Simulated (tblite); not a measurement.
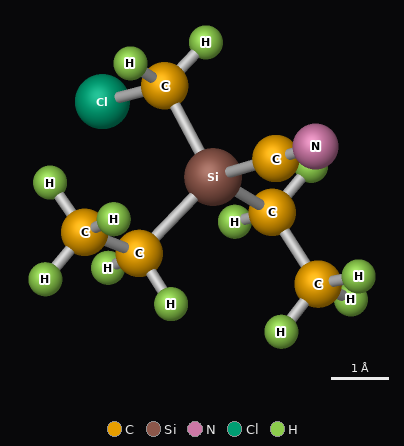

Figure 1. The structure as given in the input (ball-and-stick view, seen at a tilt). Bond lengths as drawn: C–C 1.51 to 1.52 Å, C–Cl 1.78 Å, C–H 1.08 to 1.10 Å, C–N 1.18 Å and C–Si 1.88 to 1.92 Å.

C6H12ClNSi: geometry relaxation (part 1 of 4)

System: C6H12ClNSi.
Method: GFN2-xTB geometry optimisation, gas phase (tblite 0.8.0).

It belongs to a series of runs on one base structure; here: H on Si replaced by CN.

**Input file**
```
{"job": {"kind": "relax", "xc": "GFN2-xTB", "basis": "xTB"}, "charge": 0, "multiplicity": 1}
C     -2.545400    -0.340500    -0.692500
C     -1.060500    -0.520000    -0.897600
Si     0.058500     0.319300     0.419800
C     -0.271800    -0.444700     2.106800
N     -0.472300    -0.916700     3.167800
C      1.874600     0.057200    -0.067800
C      2.337000    -1.390700    -0.118800
C     -0.318000     2.153200     0.525600
Cl    -0.067900     2.902100    -1.066000
H     -3.108400    -0.864900    -1.474100
H     -2.888000    -0.737600     0.271800
H     -2.839200     0.716700    -0.734000
H     -0.831100    -1.594600    -0.870500
H     -0.768100    -0.144300    -1.878000
H      2.495500     0.613600     0.656900
H      2.040700     0.518000    -1.034200
H      1.766600    -1.965000    -0.849100
H      2.221800    -1.889800     0.857600
H      3.392900    -1.442200    -0.389600
H      0.338400     2.651100     1.243500
H     -1.364200     2.336900     0.821900
```

The first line tells a small driver script what to run in tblite; the rest is the geometry in Å.

Machine: 1 CPU thread, shared host.

Run as:
```bash
OMP_NUM_THREADS=1 python <driver script> task.json out
```

**Output**
```
step      E/eV     max force
  0    -764.37547    3.739
  1    -764.08233   12.334
  2    -764.48090    1.013
  3    -764.48868    0.339
  4    -764.49506    0.451
  5    -764.49855    0.453
  6    -764.50254    0.197
  7    -764.50460    0.140
  8    -764.50647    0.182
  9    -764.50776    0.182
 10    -764.50879    0.091
 11    -764.50948    0.068
 12    -764.50997    0.106
 13    -764.51042    0.086
 14    -764.51102    0.082
 15    -764.51190    0.096
 16    -764.51301    0.136
 17    -764.51413    0.144
 18    -764.51508    0.086
 19    -764.51593    0.075
 20    -764.51679    0.120
 21    -764.51746    0.105
 22    -764.51783    0.043
 23    -764.51805    0.031
 24    -764.51824    0.054
 25    -764.51847    0.064
 26    -764.51868    0.043
 27    -764.51884    0.027
 28    -764.51898    0.040
 29    -764.51911    0.054
 30    -764.51923    0.042
 31    -764.51934    0.024
 32    -764.51947    0.031
 33    -764.51961    0.050
 34    -764.51978    0.055
 35    -764.51994    0.033
 36    -764.52007    0.031
 37    -764.52020    0.038
 38    -764.52033    0.040
 39    -764.52046    0.033
 40    -764.52056    0.028
 41    -764.52065    0.034
 42    -764.52075    0.041
 43    -764.52085    0.033
 44    -764.52094    0.024
 45    -764.52102    0.020
 46    -764.52109    0.039
 47    -764.52117    0.043
 48    -764.52125    0.030
 49    -764.52131    0.015
 50    -764.52135    0.016
 51    -764.52138    0.022
 52    -764.52141    0.022
 53    -764.52143    0.014
 54    -764.52145    0.010
```

**Trajectory as extended XYZ (Å, eV, eV/Å), 39 of the 55 frames kept, from step=0 to step=54**
```
21
Properties=species:S:1:pos:R:3:forces:R:3 step=0 energy=-764.37547
C    -2.5454   -0.3405   -0.6925   -0.8480   0.1610   0.0370
C    -1.0605   -0.5200   -0.8976    0.4950  -0.2630   0.4480
Si    0.0585    0.3193    0.4198   -0.1130  -1.0810  -0.4380
C    -0.2718   -0.4447    2.1068   -0.6210  -1.3100   3.2540
N    -0.4723   -0.9167    3.1678    0.6370   1.4590  -3.3830
C     1.8746    0.0572   -0.0678    0.2220   0.2310   0.5950
C     2.3370   -1.3907   -0.1188    0.0600  -0.3780   0.3370
C    -0.3180    2.1532    0.5256   -0.5000   0.6220   0.5920
Cl   -0.0679    2.9021   -1.0660    0.0130   0.0670  -0.0510
H    -3.1084   -0.8649   -1.4741    0.1280   0.1130   0.1360
H    -2.8880   -0.7376    0.2718    0.2290   0.0900  -0.2160
H    -2.8392    0.7167   -0.7340    0.1540  -0.2680  -0.0070
H    -0.8311   -1.5946   -0.8705   -0.0620   0.1930  -0.1600
H    -0.7681   -0.1443   -1.8780   -0.0560  -0.0480  -0.0450
H     2.4955    0.6136    0.6569   -0.0500  -0.2250  -0.2770
H     2.0407    0.5180   -1.0342    0.0780   0.1000  -0.2060
H     1.7666   -1.9650   -0.8491    0.0540   0.1030   0.0430
H     2.2218   -1.8898    0.8576   -0.0050   0.2740  -0.3590
H     3.3929   -1.4422   -0.3896   -0.1050  -0.0060  -0.0120
H     0.3384    2.6511    1.2435   -0.1520   0.1070  -0.1550
H    -1.3642    2.3369    0.8219    0.4430   0.0590  -0.1310
21
Properties=species:S:1:pos:R:3:forces:R:3 step=1 energy=-764.08233
C    -2.5575   -0.3382   -0.6920   -0.0640  -0.0080   0.0120
C    -1.0535   -0.5237   -0.8912   -0.0960  -0.0460   0.0940
Si    0.0569    0.3038    0.4135   -0.1730  -0.6310   0.4480
C    -0.2807   -0.4635    2.1533    2.0820   5.0360 -11.0650
N    -0.4632   -0.8959    3.1195   -1.9530  -4.6570  10.3320
C     1.8778    0.0605   -0.0593    0.0720  -0.0350   0.0520
C     2.3379   -1.3961   -0.1140    0.0520   0.0060   0.0300
C    -0.3251    2.1620    0.5340   -0.0500  -0.0480   0.1760
Cl   -0.0677    2.9030   -1.0667   -0.0110   0.0470   0.0250
H    -3.1066   -0.8633   -1.4722    0.0060   0.0240  -0.0020
H    -2.8847   -0.7363    0.2687    0.0980   0.0290  -0.0390
H    -2.8370    0.7128   -0.7341    0.0600  -0.0250  -0.0150
H    -0.8320   -1.5918   -0.8727   -0.0380  -0.0410  -0.1490
H    -0.7689   -0.1450   -1.8786   -0.0700  -0.0940   0.0980
H     2.4947    0.6104    0.6529    0.1350  -0.0460  -0.0280
H     2.0418    0.5194   -1.0371    0.0430  -0.0090   0.0440
H     1.7674   -1.9635   -0.8485    0.0350   0.0860   0.0410
H     2.2217   -1.8859    0.8525   -0.0280   0.0840  -0.0420
H     3.3914   -1.4423   -0.3897   -0.0590  -0.0320  -0.0030
H     0.3362    2.6526    1.2413   -0.0490   0.1940  -0.0110
H    -1.3579    2.3377    0.8201    0.0070   0.1630   0.0010
21
Properties=species:S:1:pos:R:3:forces:R:3 step=3 energy=-764.48868
C    -2.5588   -0.3383   -0.6918   -0.0200  -0.0060  -0.0070
C    -1.0553   -0.5249   -0.8895   -0.0980  -0.0850   0.0210
Si    0.0553    0.2953    0.4143   -0.0170  -0.1780  -0.0260
C    -0.2741   -0.4457    2.1173   -0.0380   0.0020   0.1270
N    -0.4689   -0.9098    3.1491    0.0590   0.1200  -0.3110
C     1.8792    0.0599   -0.0582    0.0440  -0.0230   0.0270
C     2.3388   -1.3960   -0.1134    0.0240   0.0210   0.0080
C    -0.3260    2.1613    0.5372    0.0010  -0.1020   0.0870
Cl   -0.0679    2.9038   -1.0660   -0.0160   0.0130   0.0650
H    -3.1065   -0.8628   -1.4723   -0.0100   0.0120  -0.0130
H    -2.8828   -0.7358    0.2681    0.0590   0.0100   0.0100
H    -2.8359    0.7124   -0.7344    0.0460   0.0020  -0.0130
H    -0.8327   -1.5926   -0.8756   -0.0500  -0.0590  -0.1350
H    -0.7702   -0.1467   -1.8767   -0.0620  -0.0720   0.0870
H     2.4973    0.6095    0.6524    0.1210  -0.0360  -0.0100
H     2.0426    0.5193   -1.0363    0.0320  -0.0110   0.0500
H     1.7680   -1.9619   -0.8477    0.0190   0.0650   0.0220
H     2.2212   -1.8843    0.8517   -0.0260   0.0530   0.0040
H     3.3904   -1.4429   -0.3898   -0.0050  -0.0340  -0.0100
H     0.3353    2.6563    1.2411   -0.0410   0.1620   0.0010
H    -1.3578    2.3409    0.8201   -0.0220   0.1450   0.0160
21
Properties=species:S:1:pos:R:3:forces:R:3 step=4 energy=-764.49506
C    -2.5596   -0.3386   -0.6919   -0.0450  -0.0070  -0.0020
C    -1.0590   -0.5277   -0.8885   -0.0200  -0.1010   0.0020
Si    0.0544    0.2879    0.4136    0.0250  -0.0080  -0.0350
C    -0.2745   -0.4432    2.1165    0.0610   0.2090  -0.3950
N    -0.4677   -0.9076    3.1428   -0.0530  -0.1370   0.2800
C     1.8809    0.0589   -0.0573    0.0260   0.0180   0.0430
C     2.3398   -1.3952   -0.1131    0.0170  -0.0010   0.0160
C    -0.3261    2.1578    0.5406   -0.0110  -0.0440   0.0570
Cl   -0.0685    2.9044   -1.0639   -0.0170  -0.0150   0.0810
H    -3.1068   -0.8624   -1.4727   -0.0270   0.0070  -0.0130
H    -2.8806   -0.7354    0.2682    0.0240   0.0010   0.0290
H    -2.8342    0.7124   -0.7349    0.0390   0.0100  -0.0100
H    -0.8344   -1.5947   -0.8805   -0.0650  -0.0830  -0.1160
H    -0.7725   -0.1494   -1.8735   -0.0490  -0.0390   0.0340
H     2.5018    0.6082    0.6520    0.0870  -0.0380  -0.0090
H     2.0437    0.5189   -1.0344    0.0290  -0.0010   0.0280
H     1.7688   -1.9595   -0.8468   -0.0010   0.0380  -0.0040
H     2.2203   -1.8823    0.8517   -0.0170   0.0340   0.0210
H     3.3899   -1.4441   -0.3901    0.0330  -0.0330  -0.0110
H     0.3338    2.6623    1.2411   -0.0500   0.0950  -0.0110
H    -1.3586    2.3461    0.8207    0.0130   0.0960   0.0140
21
Properties=species:S:1:pos:R:3:forces:R:3 step=6 energy=-764.50254
C    -2.5626   -0.3397   -0.6919   -0.0140  -0.0150   0.0120
C    -1.0645   -0.5368   -0.8873    0.0550  -0.0640  -0.0260
Si    0.0550    0.2796    0.4091    0.0410   0.1620  -0.0540
C    -0.2747   -0.4357    2.1100    0.0230   0.0600  -0.1570
N    -0.4663   -0.9058    3.1352   -0.0360  -0.0750   0.1790
C     1.8849    0.0587   -0.0541    0.0350   0.0350   0.0140
C     2.3422   -1.3942   -0.1119    0.0070  -0.0200   0.0100
C    -0.3270    2.1521    0.5481   -0.0250   0.0850  -0.0030
Cl   -0.0702    2.9040   -1.0563   -0.0080  -0.0330   0.0420
H    -3.1093   -0.8615   -1.4741   -0.0510   0.0030   0.0070
H    -2.8768   -0.7347    0.2702   -0.0400  -0.0030   0.0350
H    -2.8296    0.7132   -0.7360    0.0270   0.0020  -0.0010
H    -0.8408   -1.6033   -0.8936   -0.0730  -0.1040  -0.0600
H    -0.7782   -0.1549   -1.8681   -0.0230   0.0060  -0.0590
H     2.5128    0.6045    0.6515    0.0370  -0.0150   0.0170
H     2.0471    0.5184   -1.0305    0.0320   0.0170  -0.0070
H     1.7695   -1.9543   -0.8461   -0.0190   0.0020  -0.0190
H     2.2181   -1.8779    0.8533    0.0020  -0.0010   0.0290
H     3.3914   -1.4477   -0.3910    0.0410  -0.0260   0.0060
H     0.3288    2.6749    1.2406   -0.0300  -0.0150   0.0080
H    -1.3587    2.3580    0.8224    0.0200  -0.0010   0.0270
21
Properties=species:S:1:pos:R:3:forces:R:3 step=7 energy=-764.50460
C    -2.5637   -0.3404   -0.6916    0.0120  -0.0190   0.0160
C    -1.0654   -0.5410   -0.8875    0.0480  -0.0350  -0.0340
Si    0.0561    0.2803    0.4065    0.0230   0.1340  -0.0350
C    -0.2748   -0.4333    2.1075   -0.0100  -0.0360   0.0380
N    -0.4661   -0.9055    3.1336   -0.0030   0.0130  -0.0080
C     1.8870    0.0593   -0.0529    0.0390   0.0240  -0.0050
C     2.3432   -1.3943   -0.1113    0.0050  -0.0150   0.0040
C    -0.3278    2.1520    0.5504   -0.0230   0.1010  -0.0180
Cl   -0.0709    2.9032   -1.0529   -0.0020  -0.0180   0.0020
H    -3.1112   -0.8611   -1.4744   -0.0490   0.0060   0.0220
H    -2.8764   -0.7346    0.2716   -0.0510   0.0010   0.0220
H    -2.8276    0.7135   -0.7365    0.0260  -0.0090   0.0030
H    -0.8444   -1.6084   -0.8992   -0.0640  -0.0840  -0.0360
H    -0.7806   -0.1566   -1.8676   -0.0170   0.0050  -0.0720
H     2.5172    0.6030    0.6517    0.0270  -0.0030   0.0270
H     2.0489    0.5186   -1.0293    0.0380   0.0220  -0.0150
H     1.7693   -1.9525   -0.8462   -0.0150  -0.0020  -0.0110
H     2.2174   -1.8766    0.8545    0.0080  -0.0080   0.0190
H     3.3927   -1.4494   -0.3912    0.0220  -0.0220   0.0160
H     0.3266    2.6787    1.2406   -0.0090  -0.0320   0.0290
H    -1.3584    2.3619    0.8236   -0.0050  -0.0240   0.0360
21
Properties=species:S:1:pos:R:3:forces:R:3 step=9 energy=-764.50776
C    -2.5643   -0.3425   -0.6903    0.0340  -0.0120   0.0110
C    -1.0645   -0.5487   -0.8898    0.0000   0.0120  -0.0300
Si    0.0584    0.2869    0.4016   -0.0130  -0.0260   0.0100
C    -0.2752   -0.4311    2.1043   -0.0220  -0.0760   0.1310
N    -0.4660   -0.9045    3.1314    0.0240   0.0820  -0.1610
C     1.8920    0.0612   -0.0516    0.0230   0.0040  -0.0190
C     2.3448   -1.3948   -0.1104   -0.0020   0.0080  -0.0020
C    -0.3300    2.1567    0.5528   -0.0100   0.0410  -0.0110
Cl   -0.0720    2.9016   -1.0489    0.0020   0.0320  -0.0670
H    -3.1164   -0.8602   -1.4732   -0.0240   0.0110   0.0480
H    -2.8786   -0.7341    0.2745   -0.0320   0.0100  -0.0110
H    -2.8231    0.7131   -0.7368    0.0270  -0.0250   0.0120
H    -0.8529   -1.6195   -0.9090   -0.0250   0.0020   0.0020
H    -0.7850   -0.1592   -1.8706   -0.0140  -0.0230  -0.0480
H     2.5251    0.6008    0.6536    0.0100   0.0080   0.0240
H     2.0539    0.5202   -1.0284    0.0550   0.0210  -0.0100
H     1.7684   -1.9500   -0.8467    0.0010   0.0000   0.0150
H     2.2169   -1.8750    0.8569    0.0100  -0.0080  -0.0110
H     3.3953   -1.4531   -0.3903   -0.0180  -0.0170   0.0270
H     0.3233    2.6828    1.2428    0.0220  -0.0180   0.0530
H    -1.3590    2.3663    0.8274   -0.0480  -0.0260   0.0370
21
Properties=species:S:1:pos:R:3:forces:R:3 step=10 energy=-764.50879
C    -2.5636   -0.3435   -0.6896    0.0210  -0.0030   0.0070
C    -1.0637   -0.5510   -0.8915   -0.0170   0.0180  -0.0190
Si    0.0590    0.2893    0.4002   -0.0130  -0.0680   0.0050
C    -0.2753   -0.4311    2.1034   -0.0020  -0.0240   0.0270
N    -0.4661   -0.9036    3.1301    0.0080   0.0420  -0.0800
C     1.8944    0.0622   -0.0516    0.0070   0.0050  -0.0110
C     2.3452   -1.3949   -0.1101   -0.0050   0.0160   0.0000
C    -0.3311    2.1599    0.5531   -0.0040  -0.0060   0.0010
Cl   -0.0723    2.9019   -1.0494   -0.0030   0.0430  -0.0590
H    -3.1190   -0.8596   -1.4715   -0.0120   0.0070   0.0440
H    -2.8804   -0.7338    0.2752   -0.0110   0.0100  -0.0140
H    -2.8209    0.7123   -0.7365    0.0250  -0.0170   0.0140
H    -0.8566   -1.6234   -0.9121   -0.0040   0.0340   0.0110
H    -0.7868   -0.1605   -1.8733   -0.0140  -0.0350  -0.0280
H     2.5279    0.6003    0.6549    0.0000   0.0050   0.0120
H     2.0571    0.5213   -1.0285    0.0570   0.0150   0.0010
H     1.7681   -1.9493   -0.8465    0.0050   0.0020   0.0200
H     2.2171   -1.8748    0.8575    0.0050  -0.0040  -0.0160
H     3.3959   -1.4548   -0.3892   -0.0200  -0.0140   0.0230
H     0.3227    2.6833    1.2450    0.0150  -0.0100   0.0380
H    -1.3604    2.3667    0.8298   -0.0370  -0.0160   0.0240
21
Properties=species:S:1:pos:R:3:forces:R:3 step=11 energy=-764.50948
C    -2.5629   -0.3442   -0.6890    0.0030   0.0060   0.0040
C    -1.0634   -0.5523   -0.8930   -0.0210   0.0150  -0.0090
Si    0.0592    0.2899    0.3994   -0.0050  -0.0590  -0.0140
C    -0.2752   -0.4311    2.1024    0.0150   0.0190  -0.0640
N    -0.4662   -0.9026    3.1286   -0.0080   0.0000   0.0100
C     1.8961    0.0630   -0.0518   -0.0040   0.0080  -0.0020
C     2.3453   -1.3947   -0.1099   -0.0060   0.0160   0.0030
C    -0.3320    2.1619    0.5533    0.0000  -0.0360   0.0060
Cl   -0.0726    2.9028   -1.0508   -0.0100   0.0390  -0.0270
H    -3.1209   -0.8590   -1.4694   -0.0070   0.0000   0.0320
H    -2.8819   -0.7333    0.2755    0.0050   0.0060  -0.0060
H    -2.8189    0.7115   -0.7361    0.0200   0.0000   0.0140
H    -0.8591   -1.6253   -0.9139    0.0110   0.0420   0.0140
H    -0.7883   -0.1620   -1.8757   -0.0130  -0.0380  -0.0150
H     2.5296    0.6001    0.6560   -0.0090   0.0020   0.0040
H     2.0604    0.5224   -1.0286    0.0530   0.0110   0.0110
H     1.7679   -1.9488   -0.8461    0.0040   0.0010   0.0170
H     2.2173   -1.8747    0.8576   -0.0020  -0.0020  -0.0120
H     3.3960   -1.4563   -0.3880   -0.0120  -0.0110   0.0160
H     0.3226    2.6833    1.2471    0.0000  -0.0100   0.0130
H    -1.3619    2.3666    0.8318   -0.0130  -0.0100   0.0080
21
Properties=species:S:1:pos:R:3:forces:R:3 step=13 energy=-764.51042
C    -2.5621   -0.3447   -0.6879   -0.0230   0.0150   0.0040
C    -1.0642   -0.5532   -0.8953   -0.0080   0.0030  -0.0010
Si    0.0594    0.2880    0.3968    0.0130   0.0170  -0.0440
C    -0.2746   -0.4309    2.0992    0.0160   0.0230  -0.0810
N    -0.4664   -0.9006    3.1257   -0.0150  -0.0180   0.0500
C     1.8981    0.0644   -0.0521   -0.0030   0.0050   0.0040
C     2.3453   -1.3937   -0.1094   -0.0010   0.0000   0.0060
C    -0.3331    2.1624    0.5538    0.0020  -0.0390  -0.0080
Cl   -0.0738    2.9060   -1.0531   -0.0240   0.0120   0.0480
H    -3.1239   -0.8585   -1.4654   -0.0090  -0.0080   0.0020
H    -2.8833   -0.7325    0.2758    0.0230   0.0000   0.0200
H    -2.8153    0.7108   -0.7347    0.0040   0.0300   0.0110
H    -0.8616   -1.6257   -0.9156    0.0230   0.0130   0.0170
H    -0.7909   -0.1661   -1.8796   -0.0110  -0.0240  -0.0120
H     2.5313    0.5998    0.6576   -0.0220   0.0010   0.0040
H     2.0676    0.5244   -1.0279    0.0370   0.0070   0.0160
H     1.7678   -1.9481   -0.8447   -0.0040   0.0000   0.0010
H     2.2173   -1.8747    0.8573   -0.0130   0.0030   0.0070
H     3.3955   -1.4587   -0.3857    0.0080  -0.0020   0.0020
H     0.3221    2.6826    1.2500   -0.0230  -0.0250  -0.0290
H    -1.3640    2.3660    0.8346    0.0300  -0.0130  -0.0160
21
Properties=species:S:1:pos:R:3:forces:R:3 step=14 energy=-764.51102
C    -2.5622   -0.3445   -0.6871   -0.0260   0.0160   0.0050
C    -1.0652   -0.5536   -0.8968    0.0010  -0.0050  -0.0020
Si    0.0598    0.2868    0.3937    0.0170   0.0540  -0.0450
C    -0.2740   -0.4307    2.0962    0.0050  -0.0030  -0.0290
N    -0.4667   -0.8991    3.1236   -0.0060   0.0020   0.0070
C     1.8993    0.0654   -0.0522    0.0070  -0.0020   0.0010
C     2.3452   -1.3929   -0.1088    0.0040  -0.0140   0.0060
C    -0.3337    2.1613    0.5540    0.0020  -0.0210  -0.0210
Cl   -0.0752    2.9085   -1.0533   -0.0280  -0.0020   0.0770
H    -3.1262   -0.8583   -1.4626   -0.0110  -0.0060  -0.0120
H    -2.8834   -0.7319    0.2766    0.0290   0.0010   0.0320
H    -2.8128    0.7112   -0.7335   -0.0090   0.0380   0.0080
H    -0.8625   -1.6255   -0.9162    0.0240  -0.0140   0.0190
H    -0.7931   -0.1696   -1.8824   -0.0110  -0.0110  -0.0150
H     2.5318    0.5997    0.6588   -0.0250   0.0030   0.0130
H     2.0734    0.5259   -1.0269    0.0240   0.0060   0.0120
H     1.7676   -1.9476   -0.8437   -0.0080   0.0000  -0.0080
H     2.2169   -1.8746    0.8572   -0.0190   0.0060   0.0190
H     3.3954   -1.4603   -0.3841    0.0150   0.0040  -0.0040
H     0.3212    2.6816    1.2511   -0.0240  -0.0330  -0.0410
H    -1.3647    2.3653    0.8359    0.0390  -0.0200  -0.0250
21
Properties=species:S:1:pos:R:3:forces:R:3 step=16 energy=-764.51301
C    -2.5638   -0.3430   -0.6837   -0.0060   0.0100   0.0060
C    -1.0686   -0.5556   -0.9027    0.0160  -0.0210  -0.0060
Si    0.0623    0.2860    0.3806    0.0160   0.0640  -0.0100
C    -0.2718   -0.4307    2.0844   -0.0210  -0.0560   0.0900
N    -0.4679   -0.8929    3.1152    0.0210   0.0550  -0.1230
C     1.9046    0.0687   -0.0529    0.0310  -0.0220  -0.0070
C     2.3453   -1.3914   -0.1067    0.0160  -0.0360   0.0030
C    -0.3358    2.1568    0.5530   -0.0020   0.0300  -0.0320
Cl   -0.0823    2.9177   -1.0492   -0.0240  -0.0090   0.0750
H    -3.1348   -0.8579   -1.4535   -0.0070   0.0200  -0.0250
H    -2.8817   -0.7295    0.2814    0.0440   0.0150   0.0400
H    -2.8049    0.7151   -0.7286   -0.0470   0.0220   0.0000
H    -0.8642   -1.6261   -0.9167    0.0120  -0.0630   0.0260
H    -0.8015   -0.1827   -1.8936   -0.0130   0.0220  -0.0140
H     2.5319    0.5996    0.6645   -0.0250   0.0050   0.0420
H     2.0959    0.5316   -1.0230   -0.0110  -0.0020  -0.0050
H     1.7666   -1.9457   -0.8407   -0.0070   0.0030  -0.0230
H     2.2140   -1.8736    0.8584   -0.0290   0.0180   0.0370
H     3.3959   -1.4658   -0.3787    0.0180   0.0160  -0.0140
H     0.3166    2.6754    1.2527    0.0070  -0.0340  -0.0320
H    -1.3650    2.3609    0.8391    0.0090  -0.0400  -0.0280
```

Timing: the GFN2-xTB geometry optimisation behind this (21 atoms in its input) needed 0.55 s on one thread of Arm Neoverse V1, with a peak memory of 0.18 GiB. The machine was shared with other jobs.
